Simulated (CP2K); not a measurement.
**CH6BNO2 (SMILES OBNCO) at GFN1-xTB**

Aim: the energy change on altering one bond length of CH6BNO2 at GFN1-xTB, from 2 runs. 

The calculation is run with CP2K 2026.2.

4 further runs of the same task are left out: 4 set aside as unsound or not needed.

## 1. Starting point

CH6BNO2: 11 atoms, total charge 0, spin state singlet. SMILES: `OBNCO`. The shape is that of a PBE0-D4/def2-TZVP optimisation. This is a higher conformer, about 10 kJ/mol above the lowest found by a separate search.

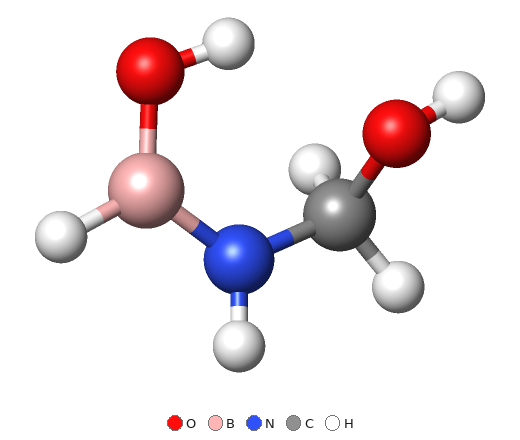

The structure, seen from a chosen angle (oxygen red, boron pink, nitrogen blue, carbon grey, hydrogen white).

## 2. A single-point energy at GFN1-xTB

Input file molecule.pdb:

```
HETATM    1 O    MOL A   1      -0.365   1.867   0.524  1.00  0.00           O
HETATM    2 B    MOL A   1      -0.151   0.776   1.311  1.00  0.00           B
HETATM    3 N    MOL A   1       0.041  -0.514   0.762  1.00  0.00           N
HETATM    4 C    MOL A   1      -0.074  -0.827  -0.621  1.00  0.00           C
HETATM    5 O    MOL A   1       0.834  -0.016  -1.361  1.00  0.00           O
HETATM    6 H    MOL A   1      -0.146   1.685  -0.397  1.00  0.00           H
HETATM    7 H    MOL A   1      -0.136   0.916   2.500  1.00  0.00           H
HETATM    8 H    MOL A   1       0.344  -1.266   1.355  1.00  0.00           H
HETATM    9 H    MOL A   1      -1.096  -0.629  -0.978  1.00  0.00           H
HETATM   10 H    MOL A   1       0.142  -1.890  -0.775  1.00  0.00           H
HETATM   11 H    MOL A   1       0.673  -0.158  -2.298  1.00  0.00           H
END
```

Input file run.inp:

```
&GLOBAL
  PROJECT run
  RUN_TYPE ENERGY
  PRINT_LEVEL MEDIUM
&END GLOBAL

&FORCE_EVAL
  METHOD Quickstep
  &DFT
    CHARGE 0
    MULTIPLICITY 1
    &QS
      METHOD XTB
      EPS_DEFAULT 1.0E-10
      &XTB
        GFN_TYPE TBLITE
        &TBLITE
          METHOD GFN1
        &END TBLITE
        CHECK_ATOMIC_CHARGES F
      &END XTB
    &END QS
    &POISSON
      PERIODIC NONE
      POISSON_SOLVER ANALYTIC
    &END POISSON
    &SCF
      SCF_GUESS ATOMIC
      EPS_SCF 1.0E-07
      MAX_SCF 150
      ADDED_MOS 2
      &DIAGONALIZATION
        ALGORITHM STANDARD
      &END DIAGONALIZATION
      &MIXING
        METHOD DIRECT_P_MIXING
        ALPHA 0.4
      &END MIXING
    &END SCF
    &PRINT
      &MOMENTS
        PERIODIC F
        REFERENCE COM
        MAX_MOMENT 1
      &END MOMENTS
      &MO ON
        ENERGIES T
        OCCUPATION_NUMBERS T
        NDIGITS 6
        &EACH
          QS_SCF 0
        &END EACH
        ADD_LAST NUMERIC
      &END MO
      &HIRSHFELD OFF
      &END HIRSHFELD
    &END PRINT
  &END DFT
  &SUBSYS
    &CELL
      ABC [angstrom] 11.9 13.8 14.8
      PERIODIC NONE
    &END CELL
    &TOPOLOGY
      COORD_FILE_NAME molecule.pdb
      COORD_FILE_FORMAT PDB
      CONN_FILE_FORMAT OFF
      &CENTER_COORDINATES
      &END CENTER_COORDINATES
    &END TOPOLOGY
  &END SUBSYS
&END FORCE_EVAL
```

The run is started by

```bash
$ OMP_NUM_THREADS=1 cp2k.psmp -i run.inp > run.out 2>&1
```

Standard output:

```text
CP2K| version string:                                       CP2K version 2026.2
[...]
 GLOBAL| Method name                                                        CP2K
[...]
 GLOBAL| Run type                                                         ENERGY
[...]
                             - Atoms:                                         11
[...]
                             - Spherical basis functions:                     32
[...]
 Number of electrons:                                                         30
[...]
  *** SCF run converged in    13 steps ***
[...]
  Fermi energy:                                                -0.19993263307090
[...]
 TB_DIPOLE| Moment [Debye]         -0.61783303      -2.83151733      -1.82855145
 TB_DIPOLE| Derivative [a.u.]       0.00000000       0.00000000       0.00000000
[...]
 ENERGY| Total FORCE_EVAL ( QS ) energy [hartree]            -19.406420225283025
[...]
```

Wall time 0.22 s (1 thread of Arm Neoverse V2, shared host).

## 3. The distorted shape

Input file molecule.pdb:

```
HETATM    1 O    MOL A   1      -0.307   2.024   1.215  1.00  0.00           O
HETATM    2 B    MOL A   1      -0.093   0.933   2.002  1.00  0.00           B
HETATM    3 N    MOL A   1       0.099  -0.358   1.453  1.00  0.00           N
HETATM    4 C    MOL A   1      -0.074  -0.827  -0.621  1.00  0.00           C
HETATM    5 O    MOL A   1       0.834  -0.016  -1.361  1.00  0.00           O
HETATM    6 H    MOL A   1      -0.088   1.841   0.294  1.00  0.00           H
HETATM    7 H    MOL A   1      -0.078   1.072   3.191  1.00  0.00           H
HETATM    8 H    MOL A   1       0.402  -1.109   2.046  1.00  0.00           H
HETATM    9 H    MOL A   1      -1.096  -0.629  -0.978  1.00  0.00           H
HETATM   10 H    MOL A   1       0.142  -1.890  -0.775  1.00  0.00           H
HETATM   11 H    MOL A   1       0.673  -0.158  -2.298  1.00  0.00           H
END
```

Input file mol.inp:

```
&GLOBAL
 PROJECT mol
 RUN_TYPE ENERGY
 PRINT_LEVEL MEDIUM
&END GLOBAL
&FORCE_EVAL
 METHOD QS
 &DFT
  &QS
   METHOD XTB
   EPS_DEFAULT 1.0E-10
   &XTB
    GFN_TYPE TBLITE
    &TBLITE
     METHOD GFN1
    &END TBLITE
    CHECK_ATOMIC_CHARGES F
   &END XTB
  &END QS
  &POISSON
   PERIODIC NONE
   POISSON_SOLVER ANALYTIC
  &END POISSON
  &SCF
   SCF_GUESS ATOMIC
   EPS_SCF 1.0E-07
   MAX_SCF 150
   ADDED_MOS 2
   &DIAGONALIZATION
    ALGORITHM STANDARD
   &END DIAGONALIZATION
   &MIXING
    METHOD DIRECT_P_MIXING
    ALPHA 0.4
   &END MIXING
  &END SCF
  &PRINT
   &MOMENTS
    PERIODIC F
    REFERENCE COM
    MAX_MOMENT 1
   &END MOMENTS
   &MO ON
    ENERGIES T
    OCCUPATION_NUMBERS T
    NDIGITS 6
    &EACH
     QS_SCF 0
    &END EACH
    ADD_LAST NUMERIC
   &END MO
   &HIRSHFELD OFF
   &END HIRSHFELD
  &END PRINT
 &END DFT
 &SUBSYS
  &CELL
   ABC 11.9 13.9 15.5
   PERIODIC NONE
  &END CELL
  &TOPOLOGY
   COORD_FILE_NAME molecule.pdb
   COORD_FILE_FORMAT PDB
   CONN_FILE_FORMAT OFF
   &CENTER_COORDINATES
   &END CENTER_COORDINATES
  &END TOPOLOGY
 &END SUBSYS
&END FORCE_EVAL
```

The run is started by

```bash
$ OMP_NUM_THREADS=1 cp2k.psmp -i mol.inp > mol.out 2>&1
```

Standard output:

```text
CP2K| version string:                                       CP2K version 2026.2
[...]
 GLOBAL| Method name                                                        CP2K
[...]
 GLOBAL| Run type                                                         ENERGY
[...]
                             - Atoms:                                         11
[...]
                             - Spherical basis functions:                     32
[...]
 Number of electrons:                                                         30
[...]
  *** SCF run converged in    15 steps ***
[...]
  Fermi energy:                                                -0.35561376410778
[...]
 TB_DIPOLE| Moment [Debye]         -0.55448102      -2.60070449      -2.03792184
 TB_DIPOLE| Derivative [a.u.]       0.00000000       0.00000000       0.00000000
[...]
 ENERGY| Total FORCE_EVAL ( QS ) energy [hartree]            -19.300531483762509
[...]
```

It took 0.22 s on 1 thread of Arm Neoverse V2, shared host.

## 4. What came out

At GFN1-xTB:

| quantity | value |
| --- | --- |
| first shape: total energy | -19.40642 Eh |
| first shape: dipole moment (from atomic charges alone) | 3.43 D |
| first shape: HOMO energy | -11.24 eV |
| first shape: LUMO energy | -4.54 eV |
| first shape: HOMO–LUMO gap | 6.70 eV |
| first shape: dispersion energy | -7.78 kJ/mol |
| distorted shape: total energy | -19.30053 Eh |
| distorted shape: dipole moment (from atomic charges alone) | 3.35 D |
| distorted shape: HOMO energy | -11.10 eV |
| distorted shape: LUMO energy | -8.78 eV |
| distorted shape: HOMO–LUMO gap | 2.31 eV |
| distorted shape: dispersion energy | -7.69 kJ/mol |
| energy change with the N3–C4 bond stretched from 1.423 to 2.133 Å | 2.881 eV |

In words: With the N3–C4 bond stretched from 1.423 to 2.133 Å the energy rises by 2.88 eV (66 kcal/mol). The first shape isn't relaxed at this level, so the change isn't measured from a minimum. The dipole (first shape) comes from point charges on the atoms alone, without atomic dipoles, so it is partial. The dipole (distorted shape) comes from point charges on the atoms alone, without atomic dipoles, so it is partial.
